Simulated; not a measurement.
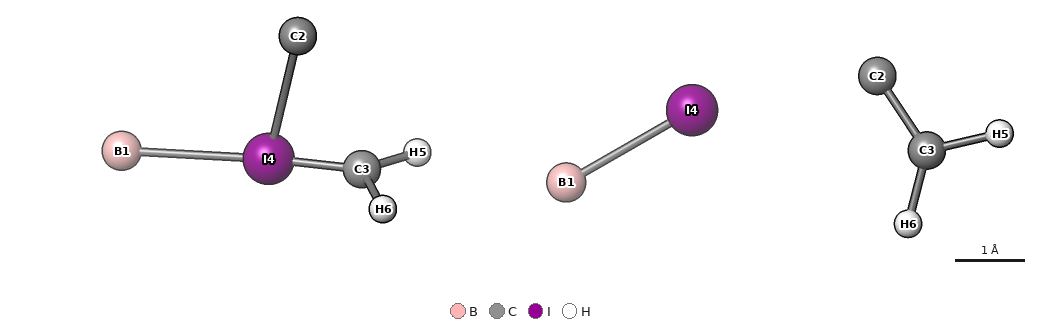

Two geometries of C$_{2}$H$_{2}$BI, drawn at one scale. One is the start of a relaxation, the other its converged end. The picture is a ball-and-stick view, seen at a tilt.

Method: RKS PBE-D4/def2-SVP. Settings: force threshold 0.03 eV/Å; at most 250 steps.

> Which of the two is the end point?

The right one is the relaxed one. Over 29 accepted moves (33 points after the start) the energy falls by 1825.0 kJ/mol. Largest force component: 55 eV/Å at the start, 0.02 eV/Å at the end. The line search rejected the trial steps at points 14, 21, 26, 29 of the run, counted from 0. The largest move after the best rigid fit is that of I4, 1.59 Å. Largest moves by element: I 1.59 Å, H 1.54 Å, C 1.22 Å, B 1.19 Å. Some distances before and after: I4–H5 2.190 → 4.612 Å, C3–I4 1.409 → 3.562 Å, I4–H6 2.190 → 3.635 Å, C2–C3 2.264 → 1.316 Å. New bonds form, among them: C2–C3 (2.26 → 1.32 Å). Bonds break, among them: C2–I4 (2.12 → 2.81 Å), C3–I4 (1.41 → 3.56 Å). Among the angles between lasting bonds that change: H5–C3–H6 115.1° → 117.3°. Cost: 42 s on 2 threads of Arm Neoverse V2, on a shared host.
